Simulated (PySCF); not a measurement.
# Geometry relaxation, with input and output: C$_{4}$H$_{12}$Al$_{2}$Cl$_{2}$

The run: geometry relaxation of C$_{4}$H$_{12}$Al$_{2}$Cl$_{2}$. Method and program: PBE0-D3(BJ)/def2-SVP geometry optimisation, gas phase (PySCF 2.14.0).

It belongs to a series of runs on one base structure; here: bridge Cl.

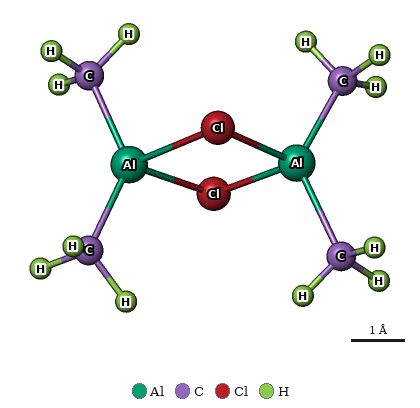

*The starting structure (ball-and-stick view, seen at a tilt). Sticks mark near contacts.*

Bond lengths as drawn: Al–C 1.90 to 2.09 Å, Al–Cl 2.14 to 2.27 Å and C–H 1.05 to 1.20 Å.

**Input**
```
{"job": {"xc": "PBE0", "basis": "def2-SVP", "d3": "d3bj", "grid": 1, "maxiter": 40, "shake": 0.03, "kind": "geom"}, "charge": 0, "multiplicity": 1}
Al    -0.086300     1.421800     0.574370
C     -1.905070     2.322630     0.087160
C      1.384800     2.135790     1.534230
Cl     0.707910     0.549600    -1.312940
Al     0.138490    -1.520590    -0.581880
C      1.867410    -2.341550    -0.089570
C     -1.412020    -2.129790    -1.570940
Cl    -0.549370    -0.529260     1.307560
H     -2.428900     2.710190     1.036420
H     -2.588770     1.664710    -0.407000
H     -1.782660     3.205530    -0.520230
H      1.215830     2.424170     2.609240
H      2.179160     1.447170     1.599110
H      1.822030     3.050770     1.127250
H      2.392240    -2.755980    -0.967550
H      1.739050    -3.187770     0.584560
H      2.588690    -1.664670     0.435050
H     -1.303960    -2.062670    -2.636090
H     -1.683370    -3.192140    -1.343840
H     -2.432780    -1.533800    -1.365580
```

The first line tells a small driver script what to run in PySCF; the rest is the geometry in Å.

Run on 2 CPU threads, shared host.

Command:
```bash
OMP_NUM_THREADS=2 python <driver script> task.json out
```

**Log**
```
step   0  E = -1563.83180324  max force = 0.051970
step   1  E = -1563.85920101  max force = 0.018554
step   2  E = -1563.86184636  max force = 0.007956
step   3  E = -1563.86240064  max force = 0.003528
step   4  E = -1563.86247467  max force = 0.001078
step   5  E = -1563.86252331  max force = 0.000881
step   6  E = -1563.86255208  max force = 0.001273
step   7  E = -1563.86257984  max force = 0.001486
step   8  E = -1563.86260821  max force = 0.001207
step   9  E = -1563.86264593  max force = 0.001730
step  10  E = -1563.86270648  max force = 0.001755
step  11  E = -1563.86277639  max force = 0.001011
step  12  E = -1563.86281783  max force = 0.000715
step  13  E = -1563.86284526  max force = 0.000703
step  14  E = -1563.86286180  max force = 0.000580
step  15  E = -1563.86288040  max force = 0.000594
step  16  E = -1563.86290960  max force = 0.000559
step  17  E = -1563.86294673  max force = 0.000767
step  18  E = -1563.86297628  max force = 0.000739
step  19  E = -1563.86299610  max force = 0.000507
step  20  E = -1563.86300511  max force = 0.000402
optimisation converged
```

**Trajectory as extended XYZ (Å, eV, eV/Å), 11 of the 21 frames kept, from step=0 to step=20**
```
20
Properties=species:S:1:pos:R:3:forces:R:3 step=0 energy=-42554.03087
Al   -0.0863    1.4218    0.5744   -1.9493   2.4617  -0.7377
C    -1.9051    2.3226    0.0872    1.2112   0.2071   2.5769
C     1.3848    2.1358    1.5342   -0.5019   1.6957   1.5113
Cl    0.7079    0.5496   -1.3129    0.5023   0.2133  -1.2014
Al    0.1385   -1.5206   -0.5819    0.7010  -0.4792  -0.1931
C     1.8674   -2.3415   -0.0896    0.1822   0.2887  -0.1529
C    -1.4120   -2.1298   -1.5709   -2.6724   0.3392   1.3011
Cl   -0.5494   -0.5293    1.3076   -0.8915  -1.5590   1.6989
H    -2.4289    2.7102    1.0364    0.6302  -0.6015  -1.0214
H    -2.5888    1.6647   -0.4070   -0.6544  -0.8006  -0.5283
H    -1.7827    3.2055   -0.5202    0.2266   0.6316  -0.6037
H     1.2158    2.4242    2.6092   -0.3285  -0.2870  -0.6206
H     2.1792    1.4472    1.5991    1.4294  -1.3835  -0.0794
H     1.8220    3.0508    1.1273    0.0223   0.2727  -0.4553
H     2.3922   -2.7560   -0.9676    0.0182   0.0900  -0.0577
H     1.7390   -3.1878    0.5846   -0.1952  -0.4234   0.3143
H     2.5887   -1.6647    0.4350   -0.5227  -0.1050  -0.3858
H    -1.3040   -2.0627   -2.6361    0.3220   0.0067  -1.1042
H    -1.6834   -3.1921   -1.3438    0.2394   0.4292  -0.0973
H    -2.4328   -1.5338   -1.3656    2.2313  -0.9966  -0.1637
20
Properties=species:S:1:pos:R:3:forces:R:3 step=2 energy=-42554.84838
Al   -0.1466    1.4970    0.5914    0.1060   0.4091  -0.0367
C    -1.8268    2.3584    0.1514   -0.0962   0.0515  -0.0546
C     1.3577    2.2466    1.5727    0.2270  -0.0967   0.0359
Cl    0.6912    0.5770   -1.3606    0.0314  -0.0582  -0.1120
Al    0.1376   -1.5453   -0.5779    0.1254   0.0275  -0.0255
C     1.8163   -2.4163   -0.1339    0.0148  -0.1651  -0.0105
C    -1.3946   -2.1901   -1.5811   -0.0597  -0.0577  -0.1219
Cl   -0.6300   -0.5784    1.3992   -0.1196  -0.3140   0.2000
H    -2.3306    2.7120    1.0648   -0.0518   0.0164   0.0464
H    -2.5196    1.6729   -0.3651    0.0298   0.0530   0.0011
H    -1.6773    3.2416   -0.4941   -0.0029  -0.0539   0.0058
H     1.0958    2.5183    2.6084   -0.0607  -0.0128   0.0116
H     2.1971    1.5276    1.6306   -0.1075   0.0911  -0.0130
H     1.7493    3.1619    1.0950   -0.0523  -0.0401  -0.0322
H     2.3333   -2.7943   -1.0323   -0.0116   0.0253  -0.0037
H     1.6640   -3.2822    0.5346   -0.0079   0.0488  -0.0231
H     2.5019   -1.7219    0.3751    0.0181   0.0244   0.0196
H    -1.2317   -2.1246   -2.6720    0.0381  -0.0031   0.0786
H    -1.6278   -3.2429   -1.3518    0.0323  -0.0131   0.0216
H    -2.2968   -1.6032   -1.3550   -0.0524   0.0679   0.0128
20
Properties=species:S:1:pos:R:3:forces:R:3 step=4 energy=-42554.86548
Al   -0.1557    1.5213    0.5961    0.0306   0.0554  -0.0217
C    -1.8384    2.3931    0.1594   -0.0267  -0.0175  -0.0067
C     1.3516    2.2551    1.5841   -0.0213  -0.0445  -0.0253
Cl    0.6973    0.5757   -1.3608   -0.0257  -0.0283   0.0375
Al    0.1550   -1.5527   -0.5744    0.0061   0.0410   0.0454
C     1.8246   -2.4548   -0.1476   -0.0045   0.0235  -0.0160
C    -1.3811   -2.1951   -1.5822    0.0244   0.0225   0.0170
Cl   -0.6402   -0.5982    1.4138    0.0067  -0.0489  -0.0365
H    -2.3525    2.7448    1.0698    0.0037   0.0027  -0.0047
H    -2.5282    1.7173   -0.3707    0.0038   0.0000  -0.0012
H    -1.6765    3.2729   -0.4854    0.0064   0.0101   0.0067
H     1.0647    2.5261    2.6136    0.0085   0.0112   0.0042
H     2.1886    1.5418    1.6454    0.0023   0.0033   0.0107
H     1.7281    3.1688    1.0947    0.0035   0.0118   0.0119
H     2.3301   -2.8198   -1.0570   -0.0008  -0.0025  -0.0021
H     1.6576   -3.3255    0.5076   -0.0030  -0.0090   0.0004
H     2.5208   -1.7757    0.3702    0.0045  -0.0151   0.0043
H    -1.1929   -2.1393   -2.6671   -0.0038  -0.0093  -0.0101
H    -1.6099   -3.2461   -1.3412   -0.0148   0.0028   0.0066
H    -2.2805   -1.5956   -1.3690    0.0001  -0.0092  -0.0204
20
Properties=species:S:1:pos:R:3:forces:R:3 step=6 energy=-42554.86759
Al   -0.1569    1.5336    0.6005    0.0045  -0.0655  -0.0062
C    -1.8411    2.3963    0.1536    0.0045   0.0086   0.0042
C     1.3428    2.2572    1.6027   -0.0229   0.0481   0.0200
Cl    0.7105    0.5781   -1.3432    0.0055   0.0252   0.0060
Al    0.1643   -1.5463   -0.5684   -0.0313   0.0044   0.0293
C     1.8231   -2.4748   -0.1587    0.0043   0.0056  -0.0069
C    -1.3701   -2.1770   -1.5861   -0.0030  -0.0074  -0.0030
Cl   -0.6408   -0.6041    1.4110    0.0120   0.0286  -0.0141
H    -2.3668    2.7396    1.0603   -0.0015  -0.0053  -0.0014
H    -2.5196    1.7208   -0.3905   -0.0042  -0.0031  -0.0071
H    -1.6735    3.2829   -0.4806   -0.0042   0.0040  -0.0027
H     1.0472    2.5307    2.6295    0.0002  -0.0074  -0.0011
H     2.1794    1.5459    1.6743    0.0173  -0.0222  -0.0025
H     1.7239    3.1741    1.1219    0.0089  -0.0067  -0.0011
H     2.3186   -2.8302   -1.0777    0.0004  -0.0008   0.0009
H     1.6404   -3.3577    0.4764   -0.0023  -0.0067  -0.0039
H     2.5356   -1.8247    0.3734   -0.0038   0.0001   0.0001
H    -1.1678   -2.1467   -2.6696    0.0058  -0.0131  -0.0074
H    -1.6203   -3.2197   -1.3287   -0.0040   0.0049   0.0006
H    -2.2666   -1.5639   -1.4007    0.0139   0.0087  -0.0039
20
Properties=species:S:1:pos:R:3:forces:R:3 step=8 energy=-42554.86911
Al   -0.1451    1.5427    0.6131   -0.0207  -0.0621   0.0192
C    -1.8333    2.3821    0.1352    0.0201   0.0222   0.0034
C     1.3285    2.2654    1.6544    0.0335   0.0325   0.0284
Cl    0.7614    0.5898   -1.3042    0.0321   0.0348  -0.0295
Al    0.1710   -1.5306   -0.5589   -0.0164  -0.0596  -0.0497
C     1.8056   -2.5116   -0.1791    0.0084  -0.0225   0.0064
C    -1.3575   -2.1278   -1.6046   -0.0305  -0.0135  -0.0264
Cl   -0.6347   -0.6048    1.4105   -0.0053   0.0522   0.0507
H    -2.3894    2.6988    1.0333   -0.0063  -0.0077   0.0005
H    -2.4826    1.7023   -0.4387    0.0010   0.0038  -0.0033
H    -1.6672    3.2839   -0.4779   -0.0059  -0.0079  -0.0035
H     1.0124    2.5358    2.6758   -0.0114  -0.0114  -0.0031
H     2.1619    1.5500    1.7430   -0.0175   0.0022  -0.0066
H     1.7279    3.1827    1.1888   -0.0059  -0.0136  -0.0086
H     2.2887   -2.8441   -1.1136    0.0009   0.0096   0.0010
H     1.5944   -3.4176    0.4139    0.0026   0.0077  -0.0009
H     2.5404   -1.9117    0.3803   -0.0061   0.0108   0.0029
H    -1.1218   -2.1586   -2.6820    0.0157  -0.0002   0.0134
H    -1.6682   -3.1452   -1.3128    0.0044   0.0063   0.0086
H    -2.2300   -1.4675   -1.4774    0.0074   0.0163  -0.0027
20
Properties=species:S:1:pos:R:3:forces:R:3 step=10 energy=-42554.87179
Al   -0.1226    1.5377    0.6349   -0.0258   0.0136   0.0369
C    -1.8087    2.3545    0.1102    0.0067   0.0072  -0.0088
C     1.3104    2.2691    1.7287    0.0366  -0.0397  -0.0134
Cl    0.8426    0.5988   -1.2543    0.0072  -0.0112  -0.0238
Al    0.1713   -1.5195   -0.5558    0.0258  -0.0606  -0.0902
C     1.7760   -2.5574   -0.1995    0.0007  -0.0099   0.0146
C    -1.3523   -2.0534   -1.6416   -0.0173   0.0159   0.0049
Cl   -0.6275   -0.6076    1.4190   -0.0088   0.0162   0.0506
H    -2.4078    2.6334    0.9931   -0.0015   0.0004   0.0001
H    -2.4182    1.6716   -0.5032    0.0054   0.0062   0.0022
H    -1.6463    3.2738   -0.4772    0.0042  -0.0037   0.0034
H     0.9588    2.5351    2.7391   -0.0079   0.0041   0.0020
H     2.1377    1.5491    1.8418   -0.0220   0.0227   0.0059
H     1.7291    3.1838    1.2761   -0.0116   0.0026   0.0006
H     2.2596   -2.8519   -1.1464    0.0044   0.0071   0.0027
H     1.5365   -3.4878    0.3425    0.0066   0.0070   0.0034
H     2.5194   -2.0050    0.3960   -0.0052   0.0084   0.0056
H    -1.0679   -2.1666   -2.7014    0.0095   0.0057   0.0094
H    -1.7557   -3.0244   -1.3087   -0.0037   0.0038   0.0045
H    -2.1720   -1.3192   -1.5938   -0.0034   0.0042  -0.0105
20
Properties=species:S:1:pos:R:3:forces:R:3 step=12 energy=-42554.87482
Al   -0.1153    1.5186    0.6483   -0.0012   0.0311   0.0184
C    -1.7866    2.3515    0.1030   -0.0105  -0.0097  -0.0084
C     1.3028    2.2453    1.7650   -0.0153  -0.0311  -0.0294
Cl    0.8717    0.5921   -1.2422   -0.0279  -0.0368   0.0092
Al    0.1648   -1.5287   -0.5737    0.0297   0.0176  -0.0106
C     1.7636   -2.5687   -0.1947   -0.0063   0.0165   0.0005
C    -1.3597   -2.0180   -1.6778    0.0135   0.0173   0.0278
Cl   -0.6377   -0.6210    1.4172    0.0028  -0.0210  -0.0204
H    -2.4040    2.6157    0.9779    0.0040   0.0065  -0.0015
H    -2.3853    1.6809   -0.5340    0.0012   0.0012  -0.0005
H    -1.6107    3.2793   -0.4662    0.0093   0.0072   0.0049
H     0.9296    2.5124    2.7674    0.0033   0.0085   0.0042
H     2.1261    1.5253    1.8943    0.0100   0.0030   0.0113
H     1.7269    3.1592    1.3168    0.0017   0.0100   0.0085
H     2.2759   -2.8417   -1.1328    0.0058  -0.0057   0.0047
H     1.5256   -3.5072    0.3323    0.0000  -0.0052   0.0015
H     2.4821   -2.0092    0.4249   -0.0030  -0.0015   0.0030
H    -1.0477   -2.1748   -2.7237   -0.0081  -0.0054  -0.0112
H    -1.8203   -2.9568   -1.3282   -0.0098   0.0006  -0.0072
H    -2.1395   -1.2400   -1.6745    0.0008  -0.0030  -0.0050
20
Properties=species:S:1:pos:R:3:forces:R:3 step=14 energy=-42554.87602
Al   -0.1210    1.5073    0.6546    0.0067  -0.0206  -0.0012
C    -1.7716    2.3760    0.1036    0.0000   0.0009   0.0046
C     1.2982    2.2059    1.7857   -0.0153   0.0230   0.0069
Cl    0.8651    0.5847   -1.2434   -0.0102   0.0010   0.0011
Al    0.1613   -1.5369   -0.5939    0.0023   0.0298   0.0292
C     1.7592   -2.5657   -0.1819    0.0014   0.0025  -0.0046
C    -1.3588   -2.0096   -1.7104    0.0080  -0.0176  -0.0065
Cl   -0.6673   -0.6370    1.3941   -0.0010   0.0048  -0.0262
H    -2.3957    2.6365    0.9748    0.0010   0.0011  -0.0014
H    -2.3732    1.7301   -0.5553   -0.0022   0.0003  -0.0032
H    -1.5673    3.3118   -0.4429    0.0015   0.0023  -0.0021
H     0.9166    2.4751    2.7849    0.0019  -0.0044  -0.0002
H     2.1153    1.4813    1.9244    0.0092  -0.0113  -0.0015
H     1.7334    3.1205    1.3486    0.0055  -0.0036   0.0000
H     2.3046   -2.8285   -1.1040    0.0005  -0.0034   0.0029
H     1.5209   -3.5088    0.3369   -0.0063  -0.0032  -0.0007
H     2.4499   -1.9966    0.4605   -0.0002  -0.0033   0.0014
H    -1.0363   -2.2039   -2.7471   -0.0070  -0.0033  -0.0035
H    -1.8597   -2.9225   -1.3478   -0.0011   0.0012  -0.0010
H    -2.1114   -1.2059   -1.7420    0.0052   0.0037   0.0060
20
Properties=species:S:1:pos:R:3:forces:R:3 step=16 energy=-42554.87731
Al   -0.1306    1.5083    0.6497   -0.0002  -0.0262  -0.0068
C    -1.7565    2.4269    0.1062    0.0107   0.0104   0.0049
C     1.2993    2.1574    1.7962    0.0192   0.0130   0.0211
Cl    0.8403    0.5873   -1.2579    0.0162   0.0283  -0.0135
Al    0.1539   -1.5350   -0.6093   -0.0095  -0.0175   0.0030
C     1.7501   -2.5499   -0.1578    0.0052  -0.0104   0.0053
C    -1.3484   -2.0303   -1.7406   -0.0079  -0.0179  -0.0244
Cl   -0.7216   -0.6349    1.3532   -0.0107   0.0287   0.0118
H    -2.3795    2.6860    0.9786   -0.0020  -0.0036   0.0002
H    -2.3701    1.8131   -0.5720    0.0004   0.0010  -0.0001
H    -1.5212    3.3695   -0.4163   -0.0060  -0.0046  -0.0050
H     0.9202    2.4210    2.7980   -0.0042  -0.0064  -0.0028
H     2.0991    1.4117    1.9295   -0.0117  -0.0001  -0.0082
H     1.7603    3.0676    1.3765   -0.0028  -0.0071  -0.0044
H     2.3247   -2.8119   -1.0621   -0.0053   0.0040  -0.0021
H     1.5021   -3.4943    0.3548   -0.0048   0.0035  -0.0007
H     2.4183   -1.9771    0.5048    0.0016  -0.0028   0.0015
H    -1.0191   -2.2633   -2.7674    0.0060   0.0052   0.0095
H    -1.8718   -2.9221   -1.3576    0.0073   0.0004   0.0094
H    -2.0871   -1.2156   -1.8071   -0.0019   0.0020   0.0015
20
Properties=species:S:1:pos:R:3:forces:R:3 step=18 energy=-42554.87913
Al   -0.1385    1.5200    0.6310   -0.0036   0.0153  -0.0052
C    -1.7325    2.5034    0.1060    0.0066   0.0064  -0.0054
C     1.3095    2.0967    1.7944    0.0222  -0.0257  -0.0031
Cl    0.8077    0.5956   -1.2877    0.0149   0.0111  -0.0032
Al    0.1348   -1.5271   -0.6194   -0.0052  -0.0380  -0.0264
C     1.7272   -2.5221   -0.1124   -0.0008  -0.0035   0.0135
C    -1.3340   -2.0765   -1.7706   -0.0107   0.0179  -0.0002
Cl   -0.8025   -0.6064    1.3019   -0.0069   0.0091   0.0273
H    -2.3472    2.7614    0.9846   -0.0002  -0.0018   0.0007
H    -2.3660    1.9260   -0.5858    0.0031  -0.0013   0.0025
H    -1.4678    3.4499   -0.3947   -0.0051  -0.0029  -0.0016
H     0.9376    2.3493    2.8014   -0.0038   0.0024   0.0000
H     2.0781    1.3154    1.9103   -0.0122   0.0109  -0.0007
H     1.8082    2.9958    1.3954   -0.0054   0.0026   0.0012
H     2.3287   -2.7891   -0.9974   -0.0043   0.0037  -0.0033
H     1.4648   -3.4638    0.3984    0.0018   0.0025   0.0008
H     2.3738   -1.9438    0.5665    0.0001  -0.0011   0.0010
H    -0.9836   -2.3523   -2.7792    0.0119   0.0042   0.0061
H    -1.8636   -2.9516   -1.3585    0.0060  -0.0035   0.0049
H    -2.0723   -1.2667   -1.8850   -0.0085  -0.0082  -0.0089
20
Properties=species:S:1:pos:R:3:forces:R:3 step=20 energy=-42554.87991
Al   -0.1358    1.5305    0.6183    0.0049   0.0207  -0.0028
C    -1.7177    2.5343    0.0958   -0.0036  -0.0019  -0.0051
C     1.3189    2.0786    1.7874   -0.0091  -0.0092  -0.0115
Cl    0.8052    0.5936   -1.2970   -0.0047  -0.0124   0.0112
Al    0.1201   -1.5258   -0.6151   -0.0038   0.0064  -0.0029
C     1.7070   -2.5158   -0.0821   -0.0054   0.0023   0.0014
C    -1.3308   -2.0949   -1.7789    0.0012   0.0144   0.0143
Cl   -0.8349   -0.5828    1.2906    0.0042  -0.0156  -0.0037
H    -2.3287    2.7933    0.9769    0.0021   0.0021  -0.0014
H    -2.3576    1.9626   -0.5949    0.0010  -0.0018  -0.0004
H    -1.4491    3.4799   -0.4038    0.0023   0.0018   0.0001
H     0.9469    2.3304    2.7946    0.0019   0.0027   0.0018
H     2.0731    1.2838    1.8996    0.0054   0.0000   0.0040
H     1.8320    2.9723    1.3950    0.0014   0.0038   0.0036
H     2.3155   -2.7855   -0.9616    0.0021  -0.0025   0.0027
H     1.4396   -3.4552    0.4298    0.0025  -0.0023   0.0018
H     2.3475   -1.9344    0.5998   -0.0020   0.0016   0.0008
H    -0.9567   -2.3869   -2.7741    0.0015  -0.0023  -0.0049
H    -1.8569   -2.9680   -1.3579   -0.0006  -0.0034  -0.0062
H    -2.0753   -1.2959   -1.9230   -0.0012  -0.0045  -0.0026
```

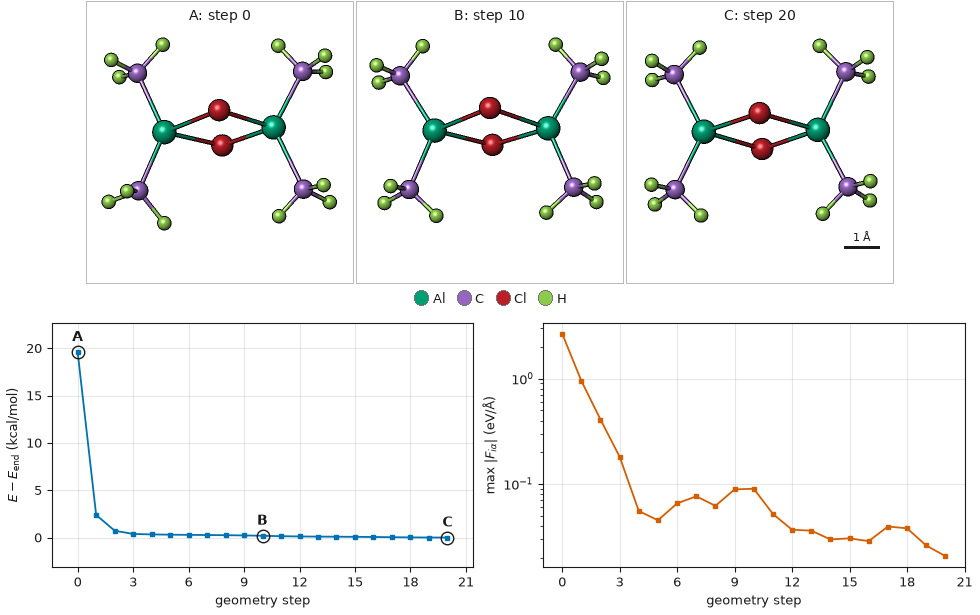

*Frames of the relaxation (ball-and-stick view, seen at a tilt) above the curves, on which the letters mark them (steps are counted from 0).*

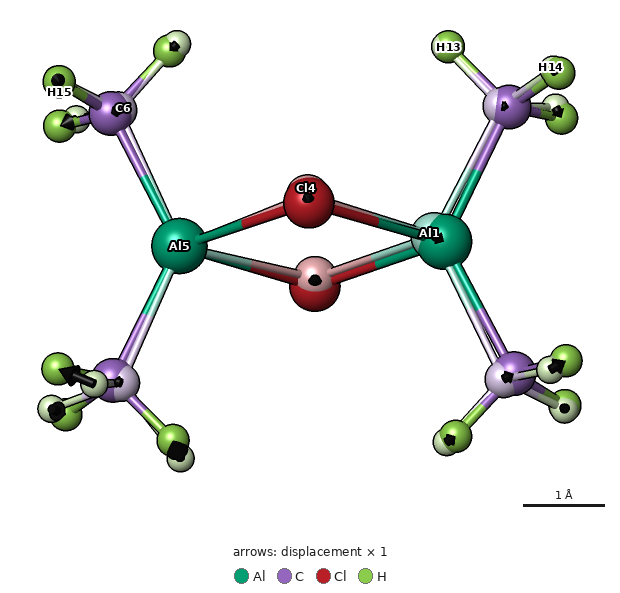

*Start (faint) and end (solid) with the displacements as black arrows, at true length (ball-and-stick view, seen at a tilt). The two geometries are laid on each other by the best rigid fit.*

After 20 geometry steps the energy has fallen by 19.6 kcal/mol. The largest force component goes from 2.7 to 0.021 eV/Å. The largest move after the best rigid fit is that of H18, 0.54 Å. Largest moves by element: H 0.54 Å, C 0.16 Å, Al 0.15 Å, Cl 0.15 Å. Distances before and after: Al1–Cl8 2.135 → 2.325 Å, Al1–C2 2.087 → 1.945 Å, Al1–Cl4 2.226 → 2.331 Å, C7–H20 1.200 → 1.102 Å. Among the angles that change: Al1–C3–H12 117.6° → 111.2°, H12–C3–H14 101.6° → 107.3°, C6–Al5–C7 134.2° → 128.6°. (Atoms are counted from 1 in the order of the input.)

**Results in brief**

- outcome: converged
- total energy: −1563.863005 hartree
- dipole moment: 0.02 D
- wall time: 2.4 min (CPU time 6.5 min)
- peak memory: 0.96 GiB

Hardware used: 2 threads of AMD EPYC 9R45. The machine was shared with other jobs.
